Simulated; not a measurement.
# KGe3: from a guess to a relaxed structure, part 2 of 2

The task: take a trial cell of KGe3 to zero force and stress.

DFT PBE, scalar-relativistic, plane waves, PAW. The steps go on from the part before.

## 4. Full relaxation

The end of the coarse run is made exact in the group found at a tolerance of 0.06 Å and reduced to its primitive cell.

Input file input.yaml:

```yaml
crystal:
  lattice:
    - [8.2866134518, 0.0, 0.0]
    - [0.0, 8.2866134518, 0.0]
    - [0.0, 0.0, 8.2866134518]
  atoms:
    - { symbol: K, position: [0.5, 0.5, 0.5] }
    - { symbol: K, position: [0.0, 0.0, 0.0] }
    - { symbol: Ge, position: [0.6388642906, 0.0, 0.0] }
    - { symbol: Ge, position: [0.3611357094, 0.0, 0.0] }
    - { symbol: Ge, position: [0.0, 0.6388642906, 0.0] }
    - { symbol: Ge, position: [0.0, 0.3611357094, 0.0] }
    - { symbol: Ge, position: [0.0, 0.0, 0.6388642906] }
    - { symbol: Ge, position: [0.0, 0.0, 0.3611357094] }
basis:
  ecutwfc: 420
kpoints:
  mp_grid: { grid: [6, 6, 6] }
hamiltonian:
  xc: pbe
scf:
  occupations: { method: gaussian, width: 0.1 }
output:
  forces: true
  stress: true
  eigenvalues: true
relax:
  adjacent_minimum: "off"
  f_tol: 0.01
  max_steps: 80
  cell: { stress_tol: 0.05 }
```

Launch:

```sh
dft run input.yaml --threads 1 --pin off --max-ram 2048MiB --backend cpu --events-out ev --progress --plain --runs-dir out
```

Standard output (excerpt; [...] marks lines left out):

```text
Warning: RAYON_NUM_THREADS=1 ignored (pool sized by the plan → 1); use --threads N
[...]
Pseudopotentials: kind: paw
Pseudopotential: K, paw, valence charge 9, recommended cutoff 420 eV (normal), K.paw
Pseudopotential: Ge, paw, valence charge 14, recommended cutoff 420 eV (normal), Ge.paw
Functional definition: PBE
[...]
Crystal: 8 atoms, lattice volume = 569.025 Å³
Basis set: ecut = 420 eV, 11067 PW (Γ), exchange–correlation on 120×120×120 points (8 copies of the dense FFT grid, shifted against one another)
Bands: 62, of which v1, the nominal top of the filled ones, is band 51 counted from 1 (50 counted from 0)
Symmetry: 48 space group operations
Space group: Pm-3m (ITA 221), of the structure as read, at distance tolerance 8.3e-5 Å
k-points: 20 of 216
[...]
SCF iter   1: F=—  HF=-28836.656945 eV  |F-HF|=—  |Δ(HF+E_count)|=         —  Δρ=3.81e-3  dr2=8.24e-1  ethr=1.77e-3  ⟨swp⟩=6.7  Hψ=4368  notcnv=0  defer=1
[...]
  cell:  # Å, volume = 582.4235 Å³
    - [8.351150140425563, -5.1363147292889796e-33, 8.9876730738071e-34]
    - [-5.1363147292889796e-33, 8.351150140425563, -3.209883240645393e-35]
    - [-1.2839532962581572e-34, -3.209883240645393e-35, 8.351150140425563]
  atoms:
    - { symbol: K, position: [0.49999999999999994, 0.49999999999999994, 0.49999999999999994] }
    - { symbol: K, position: [-1.9625668171778496e-20, -3.2709446952964763e-20, -1.9625668171778833e-20] }
    - { symbol: Ge, position: [0.6379151028915923, -3.270944695296511e-20, -1.9625668171778917e-20] }
    - { symbol: Ge, position: [0.36208489710840785, -3.2709446952964854e-20, -1.9625668171778833e-20] }
    - { symbol: Ge, position: [-1.962566817177855e-20, 0.6379151028915923, -1.9625668171778776e-20] }
    - { symbol: Ge, position: [-1.9625668171779034e-20, 0.36208489710840785, -1.9625668171778776e-20] }
    - { symbol: Ge, position: [-1.9625668171778998e-20, -3.2709446952964643e-20, 0.6379151028915923] }
    - { symbol: Ge, position: [-1.9625668171779128e-20, -3.270944695296468e-20, 0.36208489710840785] }
```

Wall time 4.5 min (1 thread of Intel Xeon Platinum 8259CL at 2.50GHz (Skylake/Cascade Lake), shared host); peak memory 1 GiB.

The steps of the relaxation:

```csv
step,energy from step 1 (eV/cell),largest force component (eV/Å),pressure (GPa),volume (Å³)
1,0.0000,0.0079,0.10,569.02
2,-0.0019,0.0014,0.08,572.52
3,-0.0040,0.0062,0.01,582.42
4,-0.0045,0.0061,0.01,582.42
```

Step 1 is the start. Step 4 repeats the geometry before it on a plane-wave basis chosen anew for that cell, so its energy need not be comparable with the rows above.

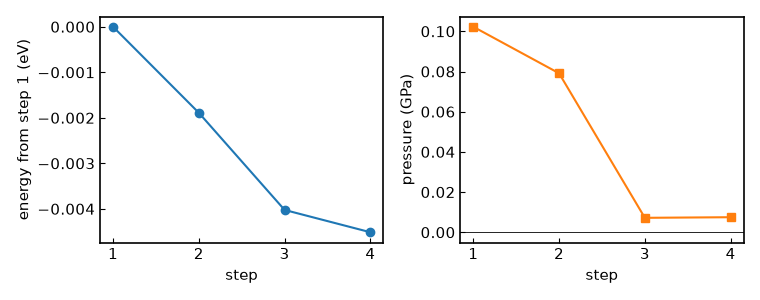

Energy and pressure along the relaxation.

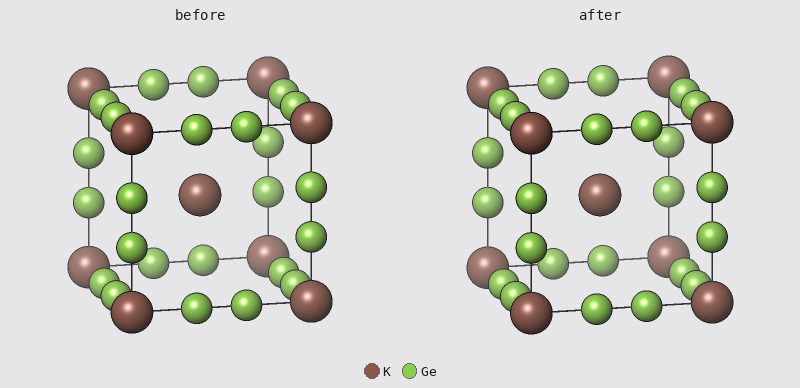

The structure before (left) and after (right) the relaxation, drawn at the same scale. The change is too small to see at this scale.

|  | before | after | change |
| --- | --- | --- | --- |
| a (Å) | 8.287 | 8.351 | +0.8 % |
| b (Å) | 8.287 | 8.351 | +0.8 % |
| c (Å) | 8.287 | 8.351 | +0.8 % |
| volume (Å³/atom) | 71.13 | 72.80 | +2.4 % |
| shortest distance (Å) | 2.301 | 2.303 | +0.1 % |
| space group (0.01 Å) | Pm-3m | Pm-3m | same |

The run keeps the 48 symmetry operations of the start, so it could not have lowered the symmetry.

## 5. Changing settings: mp_grid.grid [5, 5, 5], occupations.method methfessel_paxton, occupations.width 0.2

Input file input.yaml:

```yaml
crystal:
  lattice:
    - [8.3511501404, 0.0, 0.0]
    - [0.0, 8.3511501404, 0.0]
    - [0.0, 0.0, 8.3511501404]
  atoms:
    - { symbol: K, position: [0.5, 0.5, 0.5] }
    - { symbol: K, position: [0.0, 0.0, 0.0] }
    - { symbol: Ge, position: [0.6379151029, 0.0, 0.0] }
    - { symbol: Ge, position: [0.3620848971, 0.0, 0.0] }
    - { symbol: Ge, position: [0.0, 0.6379151029, 0.0] }
    - { symbol: Ge, position: [0.0, 0.3620848971, 0.0] }
    - { symbol: Ge, position: [0.0, 0.0, 0.6379151029] }
    - { symbol: Ge, position: [0.0, 0.0, 0.3620848971] }
basis:
  ecutwfc: 420
kpoints:
  mp_grid: { grid: [5, 5, 5] }
hamiltonian:
  xc: pbe
scf:
  occupations: { method: methfessel_paxton, width: 0.2 }
output:
  forces: true
  eigenvalues: true
  stress: true
```

Launch:

```sh
dft run input.yaml --threads 1 --pin off --max-ram 2048MiB --backend cpu --events-out ev --progress --plain --runs-dir out
```

Standard output (excerpt; [...] marks lines left out):

```text
Warning: RAYON_NUM_THREADS=1 ignored (pool sized by the plan → 1); use --threads N
[...]
Pseudopotentials: kind: paw
Pseudopotential: K, paw, valence charge 9, recommended cutoff 420 eV (normal), K.paw
Pseudopotential: Ge, paw, valence charge 14, recommended cutoff 420 eV (normal), Ge.paw
Functional definition: PBE
[...]
Crystal: 8 atoms, lattice volume = 582.423 Å³
Basis set: ecut = 420 eV, 11363 PW (Γ), exchange–correlation on 120×120×120 points (8 copies of the dense FFT grid, shifted against one another)
Bands: 62, of which v1, the nominal top of the filled ones, is band 51 counted from 1 (50 counted from 0)
Symmetry: 48 space group operations
Space group: Pm-3m (ITA 221), of the structure as read, at distance tolerance 8.4e-5 Å
k-points: 10 of 125
[...]
SCF iter   1: F=—  HF=-28836.647360 eV  |F-HF|=—  |Δ(HF+E_count)|=         —  Δρ=3.79e-3  dr2=8.43e-1  ethr=1.77e-3  ⟨swp⟩=6.3  Hψ=2116  notcnv=0
[...]
Free energy (F): -28836.290363 eV
[...]
E sigma→0 (E₀):  -28836.283923 eV
Entropy (-TS):   -0.025760 eV (-3.220 meV/atom)
Fermi energy:    -0.093615 eV
[...]
--- Forces (eV/Å), atoms counted from 1 ---
  atom   1  K      0.00000000    -0.00000000    -0.00000000
  atom   2  K      0.00000000    -0.00000000    -0.00000000
  atom   3  Ge     0.01352970     0.00000000    -0.00000000
  atom   4  Ge    -0.01352970    -0.00000000    -0.00000000
  atom   5  Ge    -0.00000000     0.01352970     0.00000000
  atom   6  Ge     0.00000000    -0.01352970    -0.00000000
  atom   7  Ge     0.00000000     0.00000000     0.01352970
  atom   8  Ge    -0.00000000     0.00000000    -0.01352970
[...]
--- Stress (GPa, compression-positive) ---
        0.002582       0.000000      -0.000000
        0.000000       0.002582       0.000000
        0.000000       0.000000       0.002582
  P = ⅓ Tr σ = 0.0026 GPa (0.026 kbar)
--- Band table (eV; the first three rows and the last of 10) ---
[...]
```

Wall time 27 s (1 thread of Intel Xeon Platinum 8259CL at 2.50GHz (Skylake/Cascade Lake), shared host); peak memory 0.85 GiB.

```
    run     ending        energy change  pressure (GPa)  gap (eV)  force (eV/Å)  cycles     time
 step 4  converged                    0             0.0      0.00          0.01       -  4.5 min
variant  converged  -0.3 meV/atom (σ→0)             0.0      0.00          0.01       9     27 s
```

Changing the k-point mesh and smearing hardly moves the energy: -0.3 meV/atom.

## 6. What came out

This closing draws on all 2 parts. Changes of volume or cell count from the first structure of part 1.

| quantity | value |
| --- | --- |
| symmetry at the end (tolerance 0.05 Å) | space group Pm-3m (No. 221) |
| conventional cell | a = 8.351 Å, b = 8.351 Å, c = 8.351 Å, α = 90.00°, β = 90.00°, γ = 90.00° |
| volume | 72.80 Å³/atom |
| energy over the elements | +1.15 eV/atom |
| gap on the mesh | none (metal) |

**Reading.** The space group Pm-3m (No. 221) is kept, and the volume per atom grows by 161.0 % from the first guess. The formation energy is positive, so the separate elements lie lower. No finished test with a distortion of lower symmetry is shown, so the end may be a saddle point.
